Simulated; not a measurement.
Molecular dynamics, with input and output: CH8GeS (part 1 of 3)

The run: molecular dynamics of CH8GeS. Method and program: RKS PBE/def2-SVP.

It belongs to a series of runs on one base structure; here: dynamics from the highest image of the converged band. Figures and captions count atoms from 1; the log counts them from 0 in places.

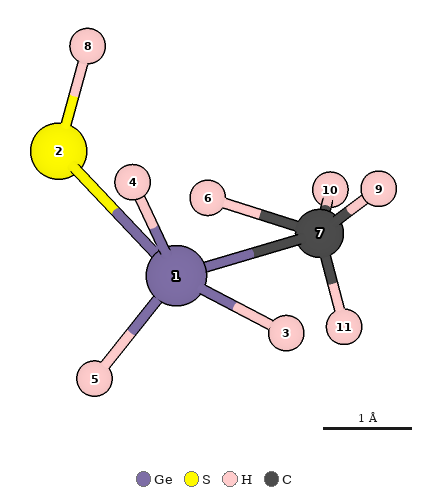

Fig. 1: The structure as given in the input (ball-and-stick view, seen at a tilt; atoms are numbered from 1 in the order of the input). Sticks mark near contacts. Bond lengths as drawn: C–Ge 2.32 Å, C–H 1.11 to 1.34 Å, Ge–H 1.55 to 1.58 Å, Ge–S 2.72 Å and H–S 1.36 Å.

Input
```yaml
crystal:
  periodic: [false, false, false]
  atoms:
    - { symbol: Ge, position_ang: [-0.218928, 1.112894, 0.384263] }
    - { symbol: S, position_ang: [2.096233, -0.270824, 0.742649] }
    - { symbol: H, position_ang: [-1.687689, 1.370435, -0.130404] }
    - { symbol: H, position_ang: [-0.350428, 1.108607, 1.929212] }
    - { symbol: H, position_ang: [0.666826, 2.180493, -0.297926] }
    - { symbol: H, position_ang: [0.615105, -0.596537, -0.196441] }
    - { symbol: C, position_ang: [-0.522184, -0.812642, -0.877921] }
    - { symbol: H, position_ang: [1.586234, -0.986362, 1.784706] }
    - { symbol: H, position_ang: [-1.449482, -1.115909, -0.356713] }
    - { symbol: H, position_ang: [0.012611, -1.742332, -1.179437] }
    - { symbol: H, position_ang: [-0.748396, -0.247826, -1.801889] }
basis:
  gaussian: { orbitals: def2-SVP }
hamiltonian:
  xc: pbe
md:
  timestep: 0.5
  n_steps: 200
  ensemble: nve
  temperature: 300.0
  initial_velocities: maxwell_boltzmann
  seed: 3259
```

Run on 2 threads of Arm Neoverse V1, 24 GiB of memory available, shared host.

Launch command:
```bash
dft run input.yaml --threads 2 --pin off --max-ram 3072MiB --backend cpu --events-out ev --progress --plain --runs-dir out
```

The program's output
```
Engine: dft, aarch64-unknown-linux-gnu
Functional definition: PBE
  parameter kappa = 0.804
  parameter beta = 0.06672455060314922
  exchange = pbe_x(kappa = kappa, mu = beta*pi^2/3)
  correlation = pbe_c(beta = beta)
1178 factors; their error is unknown
mean field evaluation 1: about -68485.5220 eV, gradient 5.4e1 eV
mean field evaluation 2: about -68472.7326 eV, gradient 8.1e1 eV
mean field evaluation 4: about -68491.9667 eV, gradient 6.9e0 eV
mean field evaluation 8: about -68492.1297 eV, gradient 1.3e-1 eV
mean field evaluation 16: about -68492.0668 eV, gradient 1.5e-4 eV
mean field -68492.06680034 eV, -2517.0370293220 hartree, gradient 5.0e-5 eV, S^2 0.000000; 0 other end points of the search recorded, 0 dependent functions left out
the calculation of the forces begins
reference -68492.06683541 eV, -2517.0370306111 hartree; 31, 31 occupied and 73, 73 virtual orbitals, 1178 factors
md step     0: t =     0.00 fs  T =   300.0 K  F+E_penalty+E_count = -68492.06680034 eV  E_kin = 0.349002 eV  conserved = -68491.71779834 eV  (27 SCF iters)
these checks for a lower state are left out or cut short: starts, cluster_reference, orbital_swaps, neighbouring_geometries, increment
1178 factors; their error is unknown
mean field -68492.05778422 eV, -2517.0366979860 hartree, gradient 7.4e-6 eV, S^2 0.000000; 0 other end points of the search recorded, 0 dependent functions left out
the calculation of the forces begins
reference -68492.05781929 eV, -2517.0366992745 hartree; 31, 31 occupied and 73, 73 virtual orbitals, 1178 factors
md step     1: t =     0.50 fs  T =   292.3 K  F+E_penalty+E_count = -68492.05778422 eV  E_kin = 0.340064 eV  conserved = -68491.71772016 eV  (31 SCF iters)
[... from here on the SCF iterations and repeated set-up lines of each step are left out, up to the last step ...]
md step     2: t =     1.00 fs  T =   271.2 K  F+E_penalty+E_count = -68492.03281702 eV  E_kin = 0.315543 eV  conserved = -68491.71727450 eV  (31 SCF iters)
md step     3: t =     1.50 fs  T =   243.0 K  F+E_penalty+E_count = -68491.99924954 eV  E_kin = 0.282670 eV  conserved = -68491.71657982 eV  (32 SCF iters)
md step     4: t =     2.00 fs  T =   216.8 K  F+E_penalty+E_count = -68491.96809492 eV  E_kin = 0.252182 eV  conserved = -68491.71591313 eV  (31 SCF iters)
md step     5: t =     2.50 fs  T =   201.3 K  F+E_penalty+E_count = -68491.94975201 eV  E_kin = 0.234171 eV  conserved = -68491.71558117 eV  (31 SCF iters)
md step     6: t =     3.00 fs  T =   200.9 K  F+E_penalty+E_count = -68491.94940594 eV  E_kin = 0.233687 eV  conserved = -68491.71571875 eV  (31 SCF iters)
md step     7: t =     3.50 fs  T =   213.9 K  F+E_penalty+E_count = -68491.96501434 eV  E_kin = 0.248817 eV  conserved = -68491.71619734 eV  (30 SCF iters)
md step     8: t =     4.00 fs  T =   234.2 K  F+E_penalty+E_count = -68491.98919474 eV  E_kin = 0.272464 eV  conserved = -68491.71673099 eV  (30 SCF iters)
md step     9: t =     4.50 fs  T =   254.8 K  F+E_penalty+E_count = -68492.01347164 eV  E_kin = 0.296392 eV  conserved = -68491.71707977 eV  (30 SCF iters)
md step    10: t =     5.00 fs  T =   270.7 K  F+E_penalty+E_count = -68492.03201700 eV  E_kin = 0.314864 eV  conserved = -68491.71715321 eV  (30 SCF iters)
md step    11: t =     5.50 fs  T =   280.4 K  F+E_penalty+E_count = -68492.04322056 eV  E_kin = 0.326225 eV  conserved = -68491.71699572 eV  (30 SCF iters)
md step    12: t =     6.00 fs  T =   285.8 K  F+E_penalty+E_count = -68492.04921225 eV  E_kin = 0.332502 eV  conserved = -68491.71671015 eV  (30 SCF iters)
md step    13: t =     6.50 fs  T =   290.5 K  F+E_penalty+E_count = -68492.05434755 eV  E_kin = 0.337939 eV  conserved = -68491.71640847 eV  (30 SCF iters)
md step    14: t =     7.00 fs  T =   298.5 K  F+E_penalty+E_count = -68492.06346312 eV  E_kin = 0.347273 eV  conserved = -68491.71619038 eV  (29 SCF iters)
md step    15: t =     7.50 fs  T =   313.0 K  F+E_penalty+E_count = -68492.08028535 eV  E_kin = 0.364150 eV  conserved = -68491.71613569 eV  (29 SCF iters)
md step    16: t =     8.00 fs  T =   335.1 K  F+E_penalty+E_count = -68492.10616176 eV  E_kin = 0.389872 eV  conserved = -68491.71628988 eV  (29 SCF iters)
md step    17: t =     8.50 fs  T =   363.4 K  F+E_penalty+E_count = -68492.13935271 eV  E_kin = 0.422711 eV  conserved = -68491.71664133 eV  (28 SCF iters)
md step    18: t =     9.00 fs  T =   393.8 K  F+E_penalty+E_count = -68492.17522589 eV  E_kin = 0.458124 eV  conserved = -68491.71710236 eV  (30 SCF iters)
md step    19: t =     9.50 fs  T =   421.3 K  F+E_penalty+E_count = -68492.20760280 eV  E_kin = 0.490085 eV  conserved = -68491.71751800 eV  (29 SCF iters)
md step    20: t =    10.00 fs  T =   441.3 K  F+E_penalty+E_count = -68492.23107642 eV  E_kin = 0.513354 eV  conserved = -68491.71772220 eV  (29 SCF iters)
md step    21: t =    10.50 fs  T =   452.0 K  F+E_penalty+E_count = -68492.24345824 eV  E_kin = 0.525837 eV  conserved = -68491.71762164 eV  (30 SCF iters)
md step    22: t =    11.00 fs  T =   455.5 K  F+E_penalty+E_count = -68492.24711543 eV  E_kin = 0.529861 eV  conserved = -68491.71725441 eV  (29 SCF iters)
md step    23: t =    11.50 fs  T =   457.0 K  F+E_penalty+E_count = -68492.24837318 eV  E_kin = 0.531610 eV  conserved = -68491.71676334 eV  (29 SCF iters)
md step    24: t =    12.00 fs  T =   463.4 K  F+E_penalty+E_count = -68492.25535289 eV  E_kin = 0.539042 eV  conserved = -68491.71631121 eV  (30 SCF iters)
md step    25: t =    12.50 fs  T =   480.8 K  F+E_penalty+E_count = -68492.27540098 eV  E_kin = 0.559359 eV  conserved = -68491.71604235 eV  (29 SCF iters)
md step    26: t =    13.00 fs  T =   512.9 K  F+E_penalty+E_count = -68492.31272229 eV  E_kin = 0.596627 eV  conserved = -68491.71609482 eV  (29 SCF iters)
md step    27: t =    13.50 fs  T =   558.5 K  F+E_penalty+E_count = -68492.36625660 eV  E_kin = 0.649716 eV  conserved = -68491.71654071 eV  (30 SCF iters)
md step    28: t =    14.00 fs  T =   611.6 K  F+E_penalty+E_count = -68492.42875699 eV  E_kin = 0.711495 eV  conserved = -68491.71726180 eV  (29 SCF iters)
md step    29: t =    14.50 fs  T =   662.5 K  F+E_penalty+E_count = -68492.48871765 eV  E_kin = 0.770763 eV  conserved = -68491.71795491 eV  (28 SCF iters)
md step    30: t =    15.00 fs  T =   702.0 K  F+E_penalty+E_count = -68492.53495345 eV  E_kin = 0.816632 eV  conserved = -68491.71832189 eV  (29 SCF iters)
md step    31: t =    15.50 fs  T =   724.6 K  F+E_penalty+E_count = -68492.56114517 eV  E_kin = 0.842901 eV  conserved = -68491.71824444 eV  (30 SCF iters)
md step    32: t =    16.00 fs  T =   730.7 K  F+E_penalty+E_count = -68492.56780527 eV  E_kin = 0.850009 eV  conserved = -68491.71779666 eV  (29 SCF iters)
md step    33: t =    16.50 fs  T =   725.7 K  F+E_penalty+E_count = -68492.56134166 eV  E_kin = 0.844193 eV  conserved = -68491.71714893 eV  (29 SCF iters)
md step    34: t =    17.00 fs  T =   717.8 K  F+E_penalty+E_count = -68492.55152739 eV  E_kin = 0.835050 eV  conserved = -68491.71647745 eV  (30 SCF iters)
md step    35: t =    17.50 fs  T =   715.9 K  F+E_penalty+E_count = -68492.54873895 eV  E_kin = 0.832815 eV  conserved = -68491.71592409 eV  (30 SCF iters)
md step    36: t =    18.00 fs  T =   727.3 K  F+E_penalty+E_count = -68492.56164489 eV  E_kin = 0.846053 eV  conserved = -68491.71559232 eV  (28 SCF iters)
md step    37: t =    18.50 fs  T =   756.4 K  F+E_penalty+E_count = -68492.59549286 eV  E_kin = 0.879942 eV  conserved = -68491.71555094 eV  (29 SCF iters)
md step    38: t =    19.00 fs  T =   803.9 K  F+E_penalty+E_count = -68492.65099636 eV  E_kin = 0.935167 eV  conserved = -68491.71582930 eV  (30 SCF iters)
md step    39: t =    19.50 fs  T =   866.0 K  F+E_penalty+E_count = -68492.72390418 eV  E_kin = 1.007500 eV  conserved = -68491.71640424 eV  (29 SCF iters)
md step    40: t =    20.00 fs  T =   935.5 K  F+E_penalty+E_count = -68492.80545487 eV  E_kin = 1.088274 eV  conserved = -68491.71718130 eV  (29 SCF iters)
md step    41: t =    20.50 fs  T =  1002.3 K  F+E_penalty+E_count = -68492.88398752 eV  E_kin = 1.166009 eV  conserved = -68491.71797802 eV  (28 SCF iters)
md step    42: t =    21.00 fs  T =  1056.8 K  F+E_penalty+E_count = -68492.94789806 eV  E_kin = 1.229365 eV  conserved = -68491.71853338 eV  (29 SCF iters)
md step    43: t =    21.50 fs  T =  1092.6 K  F+E_penalty+E_count = -68492.98968886 eV  E_kin = 1.271109 eV  conserved = -68491.71858008 eV  (28 SCF iters)
md step    44: t =    22.00 fs  T =  1110.5 K  F+E_penalty+E_count = -68493.00990509 eV  E_kin = 1.291909 eV  conserved = -68491.71799590 eV  (29 SCF iters)
md step    45: t =    22.50 fs  T =  1119.0 K  F+E_penalty+E_count = -68493.01868052 eV  E_kin = 1.301722 eV  conserved = -68491.71695856 eV  (28 SCF iters)
md step    46: t =    23.00 fs  T =  1131.9 K  F+E_penalty+E_count = -68493.03273287 eV  E_kin = 1.316789 eV  conserved = -68491.71594406 eV  (29 SCF iters)
md step    47: t =    23.50 fs  T =  1162.6 K  F+E_penalty+E_count = -68493.06803686 eV  E_kin = 1.352553 eV  conserved = -68491.71548389 eV  (29 SCF iters)
md step    48: t =    24.00 fs  T =  1217.1 K  F+E_penalty+E_count = -68493.13179450 eV  E_kin = 1.415953 eV  conserved = -68491.71584146 eV  (29 SCF iters)
md step    49: t =    24.50 fs  T =  1290.8 K  F+E_penalty+E_count = -68493.21844906 eV  E_kin = 1.501593 eV  conserved = -68491.71685557 eV  (27 SCF iters)
md step    50: t =    25.00 fs  T =  1370.2 K  F+E_penalty+E_count = -68493.31209081 eV  E_kin = 1.594047 eV  conserved = -68491.71804412 eV  (27 SCF iters)
md step    51: t =    25.50 fs  T =  1439.7 K  F+E_penalty+E_count = -68493.39373963 eV  E_kin = 1.674851 eV  conserved = -68491.71888823 eV  (27 SCF iters)
md step    52: t =    26.00 fs  T =  1487.3 K  F+E_penalty+E_count = -68493.44932653 eV  E_kin = 1.730230 eV  conserved = -68491.71909659 eV  (27 SCF iters)
md step    53: t =    26.50 fs  T =  1509.2 K  F+E_penalty+E_count = -68493.47438619 eV  E_kin = 1.755697 eV  conserved = -68491.71868884 eV  (28 SCF iters)
md step    54: t =    27.00 fs  T =  1509.6 K  F+E_penalty+E_count = -68493.47409296 eV  E_kin = 1.756201 eV  conserved = -68491.71789167 eV  (28 SCF iters)
md step    55: t =    27.50 fs  T =  1498.3 K  F+E_penalty+E_count = -68493.46001204 eV  E_kin = 1.743029 eV  conserved = -68491.71698348 eV  (28 SCF iters)
md step    56: t =    28.00 fs  T =  1486.8 K  F+E_penalty+E_count = -68493.44584631 eV  E_kin = 1.729655 eV  conserved = -68491.71619145 eV  (27 SCF iters)
md step    57: t =    28.50 fs  T =  1485.5 K  F+E_penalty+E_count = -68493.44380855 eV  E_kin = 1.728150 eV  conserved = -68491.71565830 eV  (27 SCF iters)
md step    58: t =    29.00 fs  T =  1501.5 K  F+E_penalty+E_count = -68493.46224090 eV  E_kin = 1.746791 eV  conserved = -68491.71544967 eV  (28 SCF iters)
md step    59: t =    29.50 fs  T =  1537.7 K  F+E_penalty+E_count = -68493.50445432 eV  E_kin = 1.788881 eV  conserved = -68491.71557377 eV  (29 SCF iters)
md step    60: t =    30.00 fs  T =  1592.4 K  F+E_penalty+E_count = -68493.56852480 eV  E_kin = 1.852525 eV  conserved = -68491.71599939 eV  (28 SCF iters)
md step    61: t =    30.50 fs  T =  1660.0 K  F+E_penalty+E_count = -68493.64778887 eV  E_kin = 1.931125 eV  conserved = -68491.71666342 eV  (28 SCF iters)
md step    62: t =    31.00 fs  T =  1731.6 K  F+E_penalty+E_count = -68493.73191836 eV  E_kin = 2.014453 eV  conserved = -68491.71746542 eV  (28 SCF iters)
md step    63: t =    31.50 fs  T =  1796.9 K  F+E_penalty+E_count = -68493.80864062 eV  E_kin = 2.090389 eV  conserved = -68491.71825147 eV  (28 SCF iters)
md step    64: t =    32.00 fs  T =  1846.0 K  F+E_penalty+E_count = -68493.86628933 eV  E_kin = 2.147481 eV  conserved = -68491.71880789 eV  (27 SCF iters)
md step    65: t =    32.50 fs  T =  1872.4 K  F+E_penalty+E_count = -68493.89718168 eV  E_kin = 2.178282 eV  conserved = -68491.71889956 eV  (27 SCF iters)
md step    66: t =    33.00 fs  T =  1876.3 K  F+E_penalty+E_count = -68493.90112962 eV  E_kin = 2.182748 eV  conserved = -68491.71838138 eV  (27 SCF iters)
md step    67: t =    33.50 fs  T =  1865.4 K  F+E_penalty+E_count = -68493.88738991 eV  E_kin = 2.170052 eV  conserved = -68491.71733840 eV  (27 SCF iters)
md step    68: t =    34.00 fs  T =  1854.0 K  F+E_penalty+E_count = -68493.87299312 eV  E_kin = 2.156839 eV  conserved = -68491.71615458 eV  (27 SCF iters)
md step    69: t =    34.50 fs  T =  1857.8 K  F+E_penalty+E_count = -68493.87666666 eV  E_kin = 2.161287 eV  conserved = -68491.71538013 eV  (27 SCF iters)
md step    70: t =    35.00 fs  T =  1886.8 K  F+E_penalty+E_count = -68493.91045117 eV  E_kin = 2.195019 eV  conserved = -68491.71543240 eV  (27 SCF iters)
md step    71: t =    35.50 fs  T =  1940.3 K  F+E_penalty+E_count = -68493.97349554 eV  E_kin = 2.257185 eV  conserved = -68491.71631095 eV  (27 SCF iters)
md step    72: t =    36.00 fs  T =  2006.8 K  F+E_penalty+E_count = -68494.05215771 eV  E_kin = 2.334596 eV  conserved = -68491.71756211 eV  (27 SCF iters)
md step    73: t =    36.50 fs  T =  2070.1 K  F+E_penalty+E_count = -68494.12683960 eV  E_kin = 2.408276 eV  conserved = -68491.71856396 eV  (27 SCF iters)
md step    74: t =    37.00 fs  T =  2116.7 K  F+E_penalty+E_count = -68494.18137058 eV  E_kin = 2.462458 eV  conserved = -68491.71891212 eV  (27 SCF iters)
md step    75: t =    37.50 fs  T =  2141.0 K  F+E_penalty+E_count = -68494.20932253 eV  E_kin = 2.490734 eV  conserved = -68491.71858825 eV  (27 SCF iters)
md step    76: t =    38.00 fs  T =  2146.2 K  F+E_penalty+E_count = -68494.21462800 eV  E_kin = 2.496774 eV  conserved = -68491.71785405 eV  (28 SCF iters)
md step    77: t =    38.50 fs  T =  2141.1 K  F+E_penalty+E_count = -68494.20786957 eV  E_kin = 2.490831 eV  conserved = -68491.71703831 eV  (28 SCF iters)
md step    78: t =    39.00 fs  T =  2136.0 K  F+E_penalty+E_count = -68494.20129793 eV  E_kin = 2.484908 eV  conserved = -68491.71639041 eV  (28 SCF iters)
md step    79: t =    39.50 fs  T =  2139.4 K  F+E_penalty+E_count = -68494.20489178 eV  E_kin = 2.488861 eV  conserved = -68491.71603065 eV  (27 SCF iters)
md step    80: t =    40.00 fs  T =  2156.2 K  F+E_penalty+E_count = -68494.22431450 eV  E_kin = 2.508342 eV  conserved = -68491.71597269 eV  (28 SCF iters)
md step    81: t =    40.50 fs  T =  2187.1 K  F+E_penalty+E_count = -68494.26052874 eV  E_kin = 2.544355 eV  conserved = -68491.71617353 eV  (28 SCF iters)
md step    82: t =    41.00 fs  T =  2229.6 K  F+E_penalty+E_count = -68494.31038825 eV  E_kin = 2.593817 eV  conserved = -68491.71657089 eV  (28 SCF iters)
md step    83: t =    41.50 fs  T =  2278.4 K  F+E_penalty+E_count = -68494.36761199 eV  E_kin = 2.650509 eV  conserved = -68491.71710313 eV  (27 SCF iters)
md step    84: t =    42.00 fs  T =  2326.2 K  F+E_penalty+E_count = -68494.42385571 eV  E_kin = 2.706157 eV  conserved = -68491.71769827 eV  (28 SCF iters)
md step    85: t =    42.50 fs  T =  2365.4 K  F+E_penalty+E_count = -68494.46999463 eV  E_kin = 2.751744 eV  conserved = -68491.71825014 eV  (27 SCF iters)
md step    86: t =    43.00 fs  T =  2389.1 K  F+E_penalty+E_count = -68494.49792855 eV  E_kin = 2.779325 eV  conserved = -68491.71860317 eV  (27 SCF iters)
md step    87: t =    43.50 fs  T =  2393.5 K  F+E_penalty+E_count = -68494.50305036 eV  E_kin = 2.784468 eV  conserved = -68491.71858187 eV  (28 SCF iters)
md step    88: t =    44.00 fs  T =  2380.0 K  F+E_penalty+E_count = -68494.48685079 eV  E_kin = 2.768769 eV  conserved = -68491.71808162 eV  (28 SCF iters)
```

Time and hardware: the PBE/def2-SVP dynamics run behind this (11 atoms in its input) needed 5.4 min on 2 threads of Arm Neoverse V1. The machine was shared, so the time is rough. The program was a development build.
